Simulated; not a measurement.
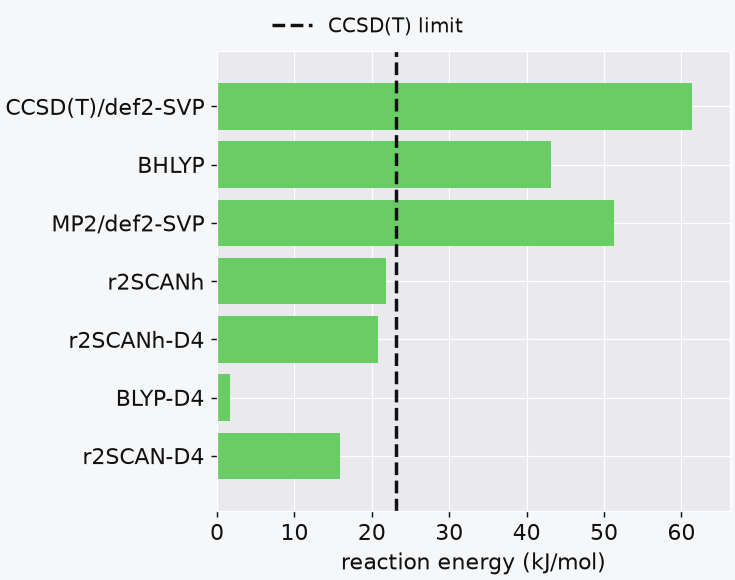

Electronic reaction energy of CH₄O₄ (OC(O)(O)O) + HI (I) → CH₃IO₃ (OC(O)(O)I) + H₂O (O) (SMILES in brackets) at several levels (functionals in def2-TZVPP unless a basis is named), isolated molecules at PBE0-D4 triple-zeta geometries, minima by their frequencies, no zero-point or thermal terms. The line is frozen-core CCSD(T) at the basis limit (MP2 extrapolated from triple and quadruple zeta, plus CCSD(T) less MP2 in a smaller set). No dispersion term is added to BHLYP and r2SCANh. The distance of CCSD(T)/def2-SVP and MP2/def2-SVP to the limit includes basis error. Core potentials past Kr. The limit lies 13.5 kJ/mol from CCSD(T)/def2-TZVPP, so the line itself is uncertain by a part of that.

What range do the values span, the line included?

Answer. From 1.7 kJ/mol (BLYP-D4) to 61.4 kJ/mol (CCSD(T)/def2-SVP).

Give the values.

Answer.
```csv
level,kJ/mol,less CCSD(T) limit
CCSD(T)/def2-SVP,61.4,38.2
BHLYP,43.2,20.0
MP2/def2-SVP,51.3,28.1
r2SCANh,21.8,−1.3
r2SCANh-D4,20.8,−2.4
BLYP-D4,1.7,−21.5
r2SCAN-D4,15.9,−7.3
CCSD(T) limit,23.1,0.0
```

Caveats: outer-core shells are correlated without core-valence functions, which makes the correlated values less sure; spin-orbit coupling is left out, and with I it can shift these values.
